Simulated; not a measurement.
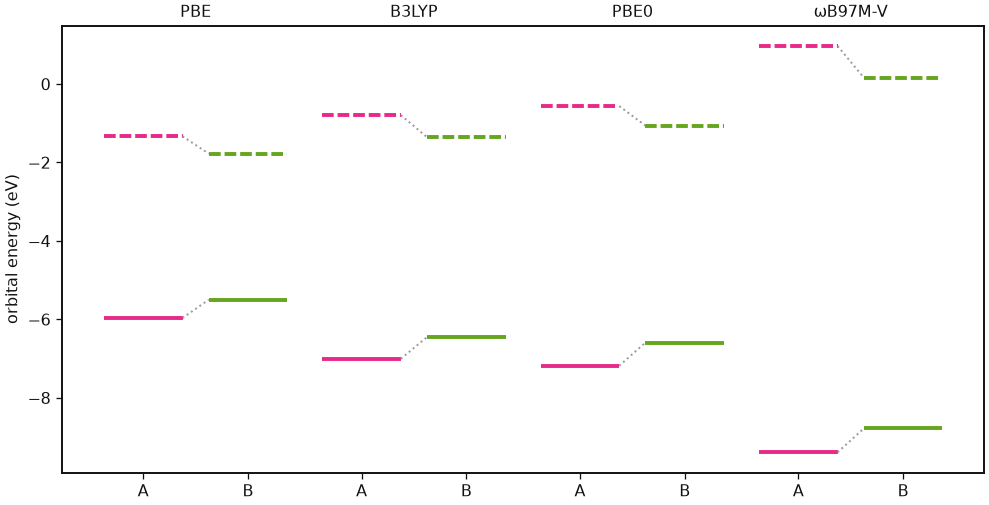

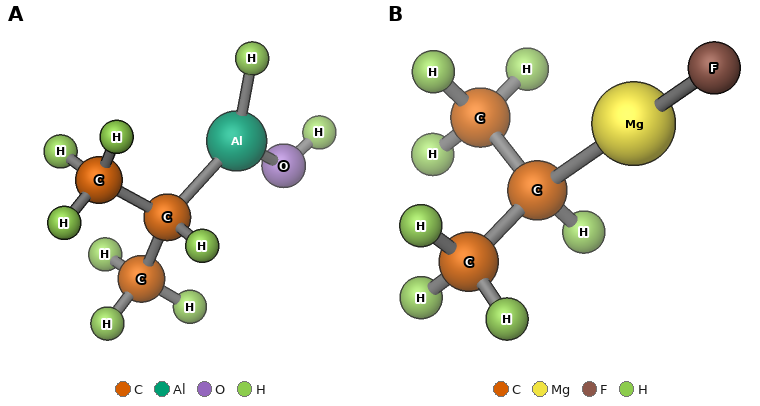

One change: A, C₃H₉AlO (SMILES C[CH](C)[AlH][OH]), becomes B, C₃H₇FMg (SMILES C[CH](C)[Mg][F]). AlH₂O (bound through Al) on C is replaced by MgF (bound through Mg). HOMO (solid) and LUMO (dashed) computed in def2-TZVPP at PBE0-D4/def2-TZVP geometries, both minima by their frequencies, gas phase. Empty levels above zero depend strongly on the basis.

What does the change do to HOMO and LUMO?

Answer. PBE: the HOMO rises by 0.47 eV, the LUMO falls by 0.44 eV, and the separation goes from 4.63 to 3.72 eV. B3LYP: the HOMO rises by 0.56 eV, the LUMO falls by 0.56 eV, and the separation goes from 6.21 to 5.09 eV. PBE0: the HOMO rises by 0.59 eV, the LUMO falls by 0.50 eV, and the separation goes from 6.62 to 5.53 eV. ωB97M-V: the HOMO rises by 0.61 eV, the LUMO falls by 0.81 eV, and the separation goes from 10.36 to 8.94 eV.

Do the functionals agree on the effect?

Answer. They agree on the direction for both levels; the HOMO shift lies between 0.47 and 0.61 eV and the LUMO shift between −0.81 and −0.44 eV, while the separations themselves differ by up to 5.7 eV between functionals.

Note: one conformer of each flexible molecule.
